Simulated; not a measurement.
A series of calculations on C2H5FO

## 1. Relaxation

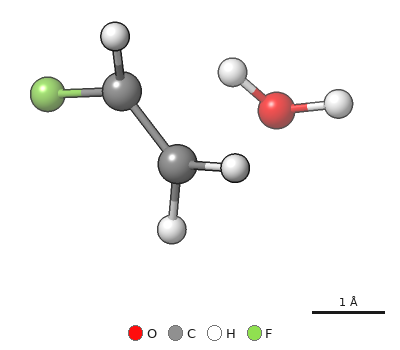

Starting structure of C2H5FO (started from a transition state, displaced along its imaginary mode). Style: ball-and-stick. Shown from a free direction.

Computed with RKS PBE0-D4/def2-TZVP.

Input file:
```yaml
crystal:
  periodic: [false, false, false]
  atoms:
    - {symbol: O, position_ang: [-1.385650, -0.311548, 0.634620]}
    - {symbol: C, position_ang: [0.493981, -0.527181, -0.302558]}
    - {symbol: H, position_ang: [-0.011223, -0.864064, -1.225532]}
    - {symbol: H, position_ang: [0.714574, -1.353661, 0.391124]}
    - {symbol: C, position_ang: [0.820692, 0.702148, -0.095028]}
    - {symbol: F, position_ang: [1.532578, 1.027747, 1.023819]}
    - {symbol: H, position_ang: [0.849806, 1.451862, -0.875214]}
    - {symbol: H, position_ang: [-0.933823, 0.405028, 0.456971]}
    - {symbol: H, position_ang: [-2.080736, -0.530231, -0.008104]}
basis:
  gaussian: {orbitals: def2-TZVP}
hamiltonian: {xc: pbe0, dispersion: d4}
relax: {f_tol: 0.005, max_steps: 200}
```

### Where does the relaxation end?

Over 26 accepted moves (29 points after the start) the energy falls by 40.0 kcal/mol. The largest force component goes from 6.6 to 0.0042 eV/Å. The line search rejected the trial steps at points 5, 20, 21 of the run, counted from 0. The forces were under the threshold at step 22 (counted from 0), but the run went on from there. The largest move after the best rigid fit is that of O1, 0.83 Å. Largest moves by element: O 0.83 Å, H 0.76 Å, C 0.41 Å, F 0.17 Å. Some distances before and after: O1–C2 2.111 → 3.347 Å, O1–H8 0.866 → 0.963 Å, C5–F6 1.366 → 1.332 Å, C2–C5 1.289 → 1.319 Å. Bond angles that change, for instance: H8–O1–H9 115.1° → 104.8°, H3–C2–H4 112.9° → 119.1°, H3–C2–C5 122.8° → 119.2°. The run took of the order of 2.5 core-minutes on a shared host.

Step by step:

| step | E − E(0), kcal/mol | largest force component, eV/Å | note |
| --- | --- | --- | --- |
| 0 | 0.00 | 6.6040 |  |
| 1 | -26.74 | 1.4610 |  |
| 2 | -34.01 | 0.8861 |  |
| 3 | -37.01 | 1.1820 |  |
| 4 | -39.39 | 0.2463 |  |
| 5 | -38.38 | 0.9172 | rejected |
| 6 | -39.70 | 0.3249 |  |
| 7 | -39.71 | 0.6750 |  |
| 8 | -39.82 | 0.0751 |  |
| 9 | -39.87 | 0.0505 |  |
| 10 | -39.89 | 0.1634 |  |
| 11 | -39.91 | 0.1205 |  |
| 12 | -39.93 | 0.1512 |  |
| 13 | -39.95 | 0.0809 |  |
| 14 | -39.95 | 0.0800 |  |
| 15 | -39.96 | 0.0719 |  |
| 16 | -39.96 | 0.0964 |  |
| 17 | -39.96 | 0.0587 |  |
| 18 | -39.97 | 0.0062 |  |
| 19 | -39.97 | 0.0159 |  |
| 20 | -39.97 | 0.0761 | rejected |
| 21 | -39.94 | 0.1864 | rejected |
| 22 | -39.97 | 0.0024 |  |
| 23 | -39.97 | 0.0191 |  |
| 24 | -39.97 | 0.0153 |  |
| 25 | -39.97 | 0.0040 |  |
| 26 | -39.97 | 0.0051 |  |
| 27 | -39.97 | 0.0022 |  |
| 28 | -39.97 | 0.0057 |  |
| 29 | -39.97 | 0.0042 |  |

Final geometry:

```xyz
9

O    -2.1673   -0.2261    0.9094
C     0.8801   -0.6004   -0.4219
H     0.4760   -0.9197   -1.3726
H     1.1191   -1.3454    0.3265
C     1.0936    0.6844   -0.2116
F     1.6026    1.1442    0.9301
H     0.8886    1.4817   -0.9179
H    -1.2396   -0.1747    0.6558
H    -2.6529   -0.0439    0.1022
```

The end point in the same view:

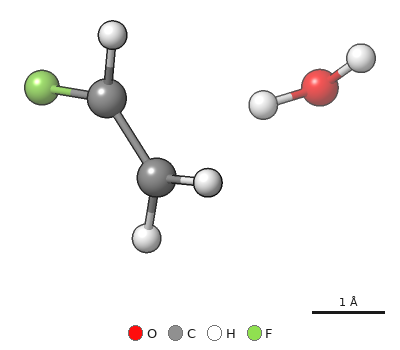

## 2. Relaxation

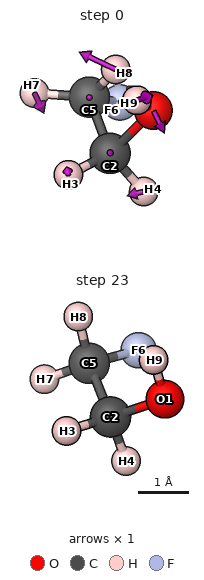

The structure of C$_{2}$H$_{5}$FO (started from a transition state, displaced along its imaginary mode) before (top) and after (bottom) a relaxation, at one scale. The purple arrows give the displacements, at their true length.

Style: ball-and-stick. Shown from a free direction.

The calculation used an electronic-structure code, RKS PBE0-D4/def2-TZVP. Settings: force threshold 0.005 eV/Å; at most 200 steps.

> Summarise the run.

The atom that moves furthest after the best rigid fit is H8 (0.84 Å). Largest moves by element: H 0.84 Å, F 0.67 Å, O 0.53 Å, C 0.12 Å. Some distances before and after: O1–C2 1.531 → 1.405 Å, C5–F6 1.411 → 1.378 Å, C5–H7 1.124 → 1.096 Å, C2–C5 1.531 → 1.506 Å. Bond angles that change, for instance: C2–C5–H8 78.7° → 111.1°, O1–C2–C5 96.7° → 114.1°, H7–C5–H8 124.8° → 108.6°. Among other motions, groups turn about O1–C2 by about 50°, C2–C5 by about 45°. Over 18 accepted moves (23 points after the start) the energy falls by 162.2 kJ/mol. The largest force component goes from 3.5 to 0.001 eV/Å. The line search rejected the trial steps at points 11, 14, 17, 19, 22 of the run, counted from 0.

## 3. Reaction

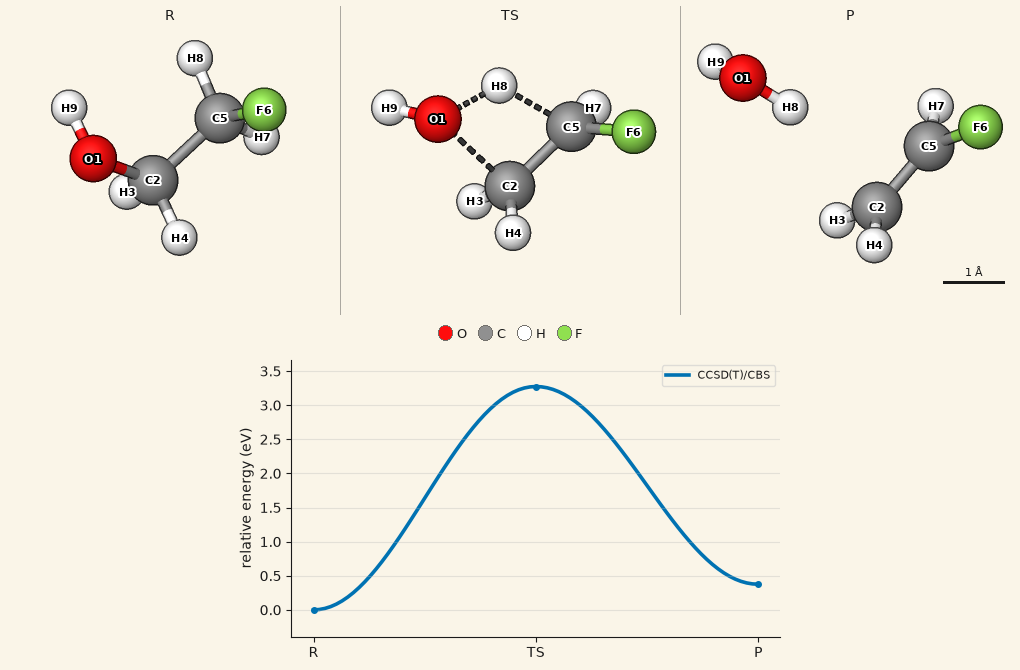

A reaction step of C2H5FO, with its energy diagram. Style: ball-and-stick. Shown face on. Dashed sticks mark bonds that form or break.

Stationary points at PBE0-D4/def2-TZVP, single-point energies with CCSD(T)/CBS (def2-TZVPP where no basis is named). The energies are electronic, without zero-point or thermal terms, and both ends are the minima reached downhill from the saddle, with any fragments still in contact. CCSD(T)/CBS stands for a frozen-core estimate: MP2 correlation extrapolated from def2-TZVPP and def2-QZVPP, CCSD(T) minus MP2 from the smaller set.

### Describe the step and its energetics.

Counted by bonded pieces, R holds C₂H₅FO and P holds C₂H₃F + H₂O. From R over the saddle to P, a bond forms: O1–H8 (2.71 → 1.22 → 0.96 Å). Bonds break: O1–C2 (1.41 → 1.82 → 3.35 Å), C5–H8 (1.10 → 1.47 → 2.63 Å). The saddle has one imaginary mode, 1980i cm⁻¹. With CCSD(T)/CBS the barrier is 3.27 eV from R and 2.90 eV from P, and P lies 0.38 eV above R.

## 4. Reaction

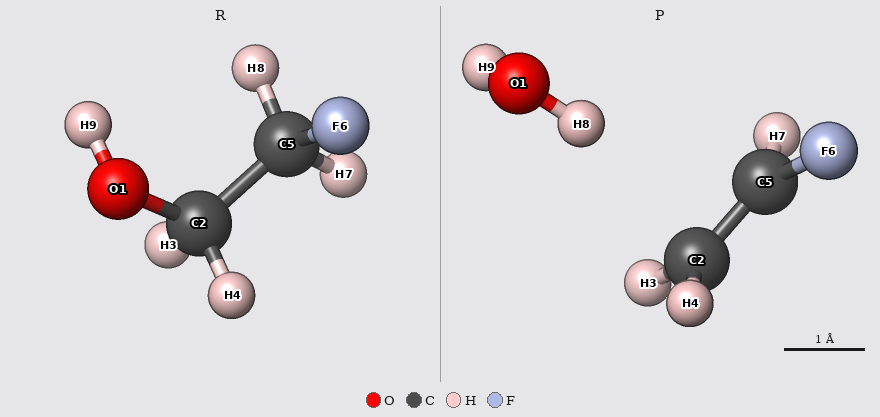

Reactant (R) and product (P) of one elementary step of C2H5FO. A ball-and-stick model, seen face on.

Stationary points at PBE0-D4/def2-TZVP, single-point energies with wB97X-V, SPW92 (LDA), CAM-B3LYP-D4, B3LYP-D4, CCSD(T)/CBS, B97M-V (def2-TZVPP where no basis is named). The energies are electronic, without zero-point or thermal terms, and both ends are the minima reached downhill from the saddle, with any fragments still in contact. CCSD(T)/CBS stands for a frozen-core estimate: MP2 correlation extrapolated from def2-TZVPP and def2-QZVPP, CCSD(T) minus MP2 from the smaller set.

R:
```xyz
9

O    -1.0417   -1.0568    0.6181
C     0.0264   -0.6505   -0.1995
H    -0.1946   -0.7987   -1.2680
H     0.8685   -1.2982    0.0556
C     0.4315    0.7871   -0.0110
F     0.9211    1.0047    1.2588
H     1.2141    1.0520   -0.7307
H    -0.4224    1.4601   -0.1584
H    -1.8027   -0.4995    0.4353
```

P:
```xyz
9

O    -2.1657   -0.2387    0.9100
C     0.8840   -0.5953   -0.4211
H     0.4817   -0.9187   -1.3712
H     1.1278   -1.3376    0.3284
C     1.0892    0.6911   -0.2128
F     1.5952    1.1560    0.9282
H     0.8789    1.4860   -0.9203
H    -1.2384   -0.1817    0.6562
H    -2.6525   -0.0609    0.1026
```

Q: Predict the saddle point between them and the barrier.

A: Counted by bonded pieces, R holds C₂H₅FO and P holds C₂H₃F + H₂O. From R over the saddle to P, a bond forms: O1–H8 (2.71 → 1.22 → 0.96 Å). Bonds break: O1–C2 (1.41 → 1.82 → 3.35 Å), C5–H8 (1.10 → 1.47 → 2.63 Å). The saddle has one imaginary mode, 1980i cm⁻¹. With wB97X-V the barrier is 76.7 kcal/mol from R and 63.6 kcal/mol from P, and P lies 13.1 kcal/mol above R.

| level | barrier from R (kcal/mol) | barrier from P (kcal/mol) | P less R (kcal/mol) |
| --- | --- | --- | --- |
| wB97X-V | 76.7 | 63.6 | 13.1 |
| SPW92 (LDA) | 62.1 | 46.9 | 15.2 |
| CAM-B3LYP-D4 | 74.7 | 63.9 | 10.9 |
| B3LYP-D4 | 71.5 | 63.2 | 8.3 |
| CCSD(T)/CBS | 75.5 | 66.8 | 8.7 |
| B97M-V | 73.4 | 63.7 | 9.7 |

Against CCSD(T)/CBS, CAM-B3LYP-D4 comes closest on the barrier from R (−0.8 kcal/mol) and SPW92 (LDA) misses most (−13.4 kcal/mol).

Saddle geometry:

```xyz
9

O    -1.3073   -0.4395    0.5724
C     0.3143   -0.5767   -0.2430
H    -0.0055   -0.8784   -1.2341
H     0.7210   -1.3615    0.3839
C     0.6665    0.7713   -0.0262
F     1.5361    1.0108    1.0109
H     0.8573    1.4258   -0.8706
H    -0.7224    0.6161    0.4300
H    -2.0598   -0.5679   -0.0232
```

The saddle point in the same view, with dashed sticks for the bonds that form or break:

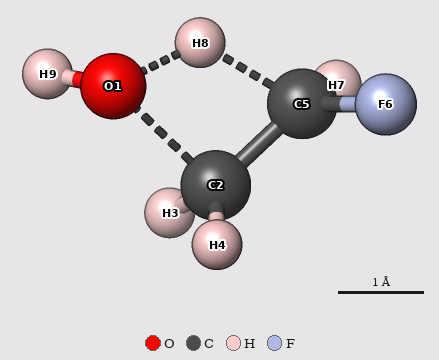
